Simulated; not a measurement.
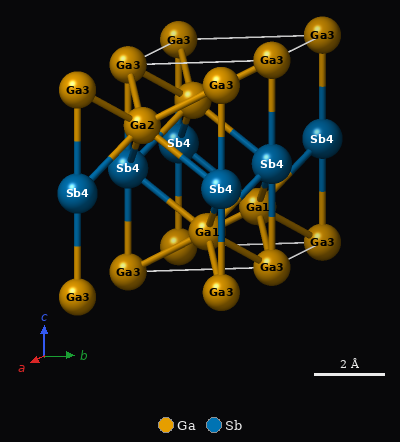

Fig. 1: The input geometry (ball-and-stick view of the cell of the calculation, repeated 2 × 1 × 1, seen slightly off an axis; atoms are numbered from 1 in the order of the input). An atom can appear more than once, as a periodic image. Near neighbours in the periodic cell (some may lie outside the picture): Ga has 3 Ga at 2.77 Å and 3 Sb at 2.96 Å; Ga has 6 Ga at 2.77 Å and 2 Sb at 3.03 Å; Sb has 8 Ga at 2.96 to 3.03 Å.

# Single-point calculation of Ga3Sb

The run: single-point calculation of Ga3Sb (P-3m1, 4 atoms in the cell). Method and program: DFT, PBE, plane waves, PAW, Ueff = 20 eV on Ga p, no spin polarisation.

The structure was made by a generator, so it may or may not be a known phase. Some settings of this run were made unusual or wrong on purpose. Figures and captions count atoms from 1; the log counts them from 0 in places.

The program's output:
```
Ga: projections on atomic orbitals take those of the free atom [Ar] 3d10 4s2 4p1, of charge +0.00 (hamiltonian.pseudopotentials.projection_atoms); the dataset's partial waves leave at most 1.1e-6 of an orbital's norm unspanned inside its sphere
Sb: projections on atomic orbitals take those of the free atom [Kr] 4d10 5s2 5p3, of charge +0.00 (hamiltonian.pseudopotentials.projection_atoms); the dataset's partial waves leave at most 3.6e-6 of an orbital's norm unspanned inside its sphere
Engine: dft, aarch64-unknown-linux-gnu
Pseudopotentials: kind: paw
Pseudopotential: Ga, paw, valence charge 13, recommended cutoff 420 eV (normal), Ga.paw
Pseudopotential: Sb, paw, valence charge 15, recommended cutoff 420 eV (normal), Sb.paw
Functional definition: PBE
  parameter kappa = 0.804
  parameter beta = 0.06672455060314922
  exchange = pbe_x(kappa = kappa, mu = beta*pi^2/3)
  correlation = pbe_c(beta = beta)
Crystal: 4 atoms, lattice volume = 92.799 Å³
Basis set: ecut = 420 eV, 1803 PW (Γ), exchange–correlation on 60×60×90 points (8 copies of the dense FFT grid, shifted against one another)
Bands: 33, of which v1, the nominal top of the filled ones, is band 27 counted from 1 (26 counted from 0)
Symmetry: 12 space group operations
Space group: P-3m1 (ITA 164), of the structure as read, at distance tolerance 4.5e-5 Å
k-points: 131 of 1152
Non-local potential: Ga, projectors of the file, l = 0: 2, l = 1: 2, l = 2: 3, l = 3: 1
Non-local potential: Sb, projectors of the file, l = 0: 2, l = 1: 2, l = 2: 2, l = 3: 2
PAW form: soft (Blöchl's): semilocal exchange-correlation on the pseudo side does not see the compensation charge
PAW one-centre angular grid: Ga, 590 points (default); XC on 64 Gauss nodes
PAW one-centre angular grid: Sb, 590 points (default); XC on 64 Gauss nodes
Initial density: superposition of atomic densities (chi_scale 0.1, normalization cell, long waves of neutral atoms under a Hubbard term (reshape's long-wave potential 0.04 eV rms, cloud 2.61 Å wide))
Initial wavefunctions: pseudopotential atomic-orbital guess
Functional: x = pbe(κ = 0.804, μ = 0.2195149727645171), c = pbe(β = 0.06672455060314922)
SCF iter   1: F=—  HF=-17805.017523 eV  |F-HF|=—  |Δ(HF+E_count)|=         —  Δρ=4.96e-2  dr2=9.10e0  ethr=3.10e-3  ⟨swp⟩=8.3  Hψ=20128  notcnv=0
preconditioner: auto → Resta (q_TF=auto, 2.493 Å⁻¹)  ε∞=3.0  [insulator: Δε(μ)=2.288 eV  Ē_g=18.116 eV  σ=0.100 eV  W_gap=1.00  n_scr=22 (ndim 8)  ℏωp=25.6 eV  f_vac=0.000  D(μ)=0.00/eV (n_scr^D=0)  ε∞_Penn≈3.0]
SCF iter   2: F=—  HF=-17802.931070 eV  |F-HF|=—  |Δ(HF+E_count)|=    2.09e0  Δρ=2.83e-2  dr2=2.28e0  ethr=3.10e-3  ⟨swp⟩=3.1  Hψ=7305  notcnv=0  defer=213
SCF iter   3: F=—  HF=-17802.353140 eV  |F-HF|=—  |Δ(HF+E_count)|=   5.78e-1  Δρ=7.03e-3  dr2=7.41e-2  ethr=3.10e-3  ⟨swp⟩=3.2  Hψ=7163  notcnv=0  defer=222
SCF iter   4: F=—  HF=-17802.423729 eV  |F-HF|=—  |Δ(HF+E_count)|=   7.06e-2  Δρ=3.29e-3  dr2=1.06e-2  ethr=1.37e-4  ⟨swp⟩=3.6  Hψ=10247  notcnv=0  defer=220
SCF iter   5: F=—  HF=-17802.441174 eV  |F-HF|=—  |Δ(HF+E_count)|=   1.74e-2  Δρ=1.75e-3  dr2=3.31e-3  ethr=1.96e-5  ⟨swp⟩=3.0  Hψ=9137  notcnv=0  defer=221
SCF iter   6: F=—  HF=-17802.443958 eV  |F-HF|=—  |Δ(HF+E_count)|=   2.78e-3  Δρ=1.31e-3  dr2=1.03e-3  ethr=6.12e-6  ⟨swp⟩=2.7  Hψ=7479  notcnv=0  defer=221
SCF iter   7: F=—  HF=-17802.444197 eV  |F-HF|=—  |Δ(HF+E_count)|=   2.39e-4  Δρ=3.52e-4  dr2=2.30e-4  ethr=1.91e-6  ⟨swp⟩=3.0  Hψ=7243  notcnv=0  defer=221
SCF iter   8: F=—  HF=-17802.444409 eV  |F-HF|=—  |Δ(HF+E_count)|=   2.12e-4  Δρ=1.16e-4  dr2=1.86e-5  ethr=4.27e-7  ⟨swp⟩=3.6  Hψ=7499  notcnv=0  defer=221
SCF iter   9: F=—  HF=-17802.444439 eV  |F-HF|=—  |Δ(HF+E_count)|=   3.01e-5  Δρ=8.00e-5  dr2=4.33e-6  ethr=3.44e-8  ⟨swp⟩=3.0  Hψ=7665  notcnv=0  defer=217
SCF iter  10: F=—  HF=-17802.444438 eV  |F-HF|=—  |Δ(HF+E_count)|=   8.05e-7  Δρ=2.43e-5  dr2=6.78e-7  ethr=8.02e-9  ⟨swp⟩=2.3  Hψ=7057  notcnv=0  defer=216
SCF iter  11: F=-17802.444439 eV  HF=-17802.444439 eV  |F-HF|=3.96e-8  |Δ(HF+E_count)|=   8.64e-7  Δρ=5.47e-6  dr2=3.36e-8  ethr=1.85e-10  ⟨swp⟩=11.3  Hψ=27642  notcnv=0
SCF 1 converged in 11 iterations: F = -17802.444439 eV  dr2 = 3.36e-8
  greatest PAW one-centre occupation: 0.996 electrons in one spin orbital (limit 2), on the Sb atom at site 3 (counted from 0), in its partial waves of l = 2
```

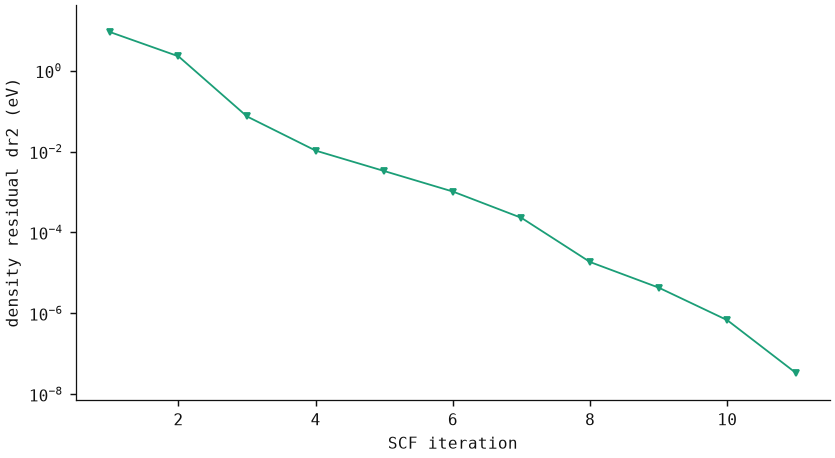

Fig. 2: Convergence of the self-consistent field: density residual dr2 against the SCF iteration. The residual falls at every step.

```
SCF converged after 11 iterations
Free energy (F): -17802.444439 eV
Harris-Foulkes:  -17802.444439 eV  (|F-HF|=3.96e-8)
Internal energy: -17802.444439 eV  (E = F + TS)
E sigma→0 (E₀):  -17802.444439 eV
Fermi energy:    12.519278 eV
--- Per-component energies (eV) ---
  E_band       = -261.389711
  E_kinetic    = 570.685120
  E_local      = -7428.554534  (includes V_loc(G=0)·N_el)
  E_nonlocal   = 1619.561652
  E_hartree    = 3460.327468
  E_xc         = -358.161075
  E_vxc        = -283.874755  (∫ρ·V_xc dr)
  E_hubbard    = 21.362875  (on-site DFT+U / exact-exchange correction)
  E_vhub       = 17.383106  (the Hubbard potential's part of the band-sum identity)
  E_paw        = -10512.151201  (= ΣΔE_a)
  E_vpaw       = -1677.246101  (= ΣTr[D̂ρ^β])
  E_aug_tail   = -0.000338  (compensation charges beyond the density's cutoff)
  E_ewald      = -5175.514408
  E_smearing   = -0.000000  (= −TS)
  E_closure    = 0.000000  (closes the sum)
  Σ components = -17802.444439   (vs F -17802.444439, Δ=0.00e0)
--- Forces (eV/Å), atoms counted from 1 ---
  atom   1  Ga     0.00000000     0.00000000     2.54210725
  atom   2  Ga    -0.00000000    -0.00000000    -2.54210725
  atom   3  Ga     0.00000000     0.00000000     0.00000000
  atom   4  Sb     0.00000000     0.00000000     0.00000000
  max |Σ_I F_I| component: 4.44e-16 eV/Å
--- Stress (GPa, compression-positive) ---
       38.291333       0.000000       0.000000
        0.000000      38.291333       0.000000
        0.000000       0.000000      22.027680
  P = ⅓ Tr σ = 32.8701 GPa (328.701 kbar)
--- Band table (eV; the first three rows and the last of 131) ---
  k-point 0: bands = ["-14.9072", "-14.8895", "-14.8895", "-14.8124", "-14.8124", "-7.6914", "-7.6914", "-7.5588", "-7.5588", "-7.4803", "-6.6285", "-6.6285", "-6.6086", "-6.6086", "-6.5391", "-6.5391", "-6.5361", "-6.5361", "-6.5297", "-6.5204", "-2.2035", "3.4962", "4.6162", "8.5189", "11.9565", "12.1089", "12.1089", "15.7211", "15.7211", "16.0621", "16.0909", "17.0202", "17.0202"]
  k-point 1: bands = ["-14.9057", "-14.8892", "-14.8892", "-14.8123", "-14.8123", "-7.6912", "-7.6912", "-7.5589", "-7.5589", "-7.4804", "-6.6282", "-6.6282", "-6.6093", "-6.6093", "-6.5390", "-6.5390", "-6.5356", "-6.5356", "-6.5304", "-6.5205", "-1.9106", "3.1753", "5.0677", "8.5030", "11.7786", "12.0731", "12.0731", "15.6852", "15.8498", "15.8498", "16.4193", "16.7832", "16.7832"]
  k-point 2: bands = ["-14.9024", "-14.8886", "-14.8886", "-14.8120", "-14.8120", "-7.6908", "-7.6908", "-7.5591", "-7.5591", "-7.4808", "-6.6275", "-6.6275", "-6.6111", "-6.6111", "-6.5388", "-6.5388", "-6.5345", "-6.5345", "-6.5309", "-6.5209", "-1.3850", "2.7179", "5.9035", "8.4198", "11.3823", "11.9958", "11.9958", "15.3802", "16.1315", "16.1315", "16.4430", "16.6206", "16.6206"]
  k-point 130: bands = ["-14.8954", "-14.8863", "-14.8863", "-14.8101", "-14.8101", "-7.6852", "-7.6852", "-7.5439", "-7.5439", "-7.4814", "-6.6486", "-6.6205", "-6.6120", "-6.6120", "-6.5771", "-6.5504", "-6.5504", "-6.5485", "-6.5160", "-6.5160", "2.7672", "3.4624", "3.4624", "4.5048", "10.0883", "10.0883", "11.1806", "14.6572", "14.6572", "14.7293", "16.8007", "16.8007", "18.1049"]
Occupation matrices written to [file]
```

This output came from the following input.

Input:
```yaml
crystal:
  lattice:
    - [4.2021578006, 0.0, 0.0]
    - [-2.1010789003, 3.639175406, 0.0]
    - [0.0, 0.0, 6.0683431881]
  atoms:
    - { symbol: Ga, position: [0.3333333333, 0.6666666667, 0.2194986239] }
    - { symbol: Ga, position: [0.6666666667, 0.3333333333, 0.7805013761] }
    - { symbol: Ga, position: [0.0, 0.0, 0.0] }
    - { symbol: Sb, position: [0.0, 0.0, 0.5] }
basis:
  ecutwfc: 420
kpoints:
  mp_grid: { grid: [12, 12, 8] }
hamiltonian:
  xc: pbe
  hubbard: { sites: [{ species: Ga, l: p, u_eff: 20.0 }] }
scf:
  occupations: { method: gaussian, width: 0.1 }
  max_iter: 50
output:
  forces: true
  eigenvalues: true
  stress: true
```

Launch command:
```bash
dft run input.yaml --threads 1 --pin off --max-ram 2560MiB --backend cpu --events-out ev --progress --plain --runs-dir out
```

Outcome:

```json
{"quantity": "outcome", "value": "converged"}
{"quantity": "space group (tolerance 0.01 Å)", "value": "P-3m1 (164)"}
{"quantity": "electrons treated", "value": "54"}
{"quantity": "free energy", "value": "−17802.4444 eV"}
{"quantity": "Fermi energy", "value": "12.519 eV"}
{"quantity": "gap on the k-point mesh", "value": "0.72 eV"}
{"quantity": "pressure", "value": "32.87 GPa"}
{"quantity": "largest force (length of the vector)", "value": "2.542 eV/Å"}
{"quantity": "hardware", "value": "1 thread of Arm Neoverse V1, 24 GiB of memory available, shared host"}
{"quantity": "wall time", "value": "47 s"}
{"quantity": "peak memory", "value": "0.81 GiB"}
```

Diagnosis:

A setting was made wrong on purpose: an enormous or negative U (`hamiltonian.hubbard`). Such a U drives the occupations to unphysical values. The run converged all the same; its numbers are those of the faulty input and shouldn't be used.
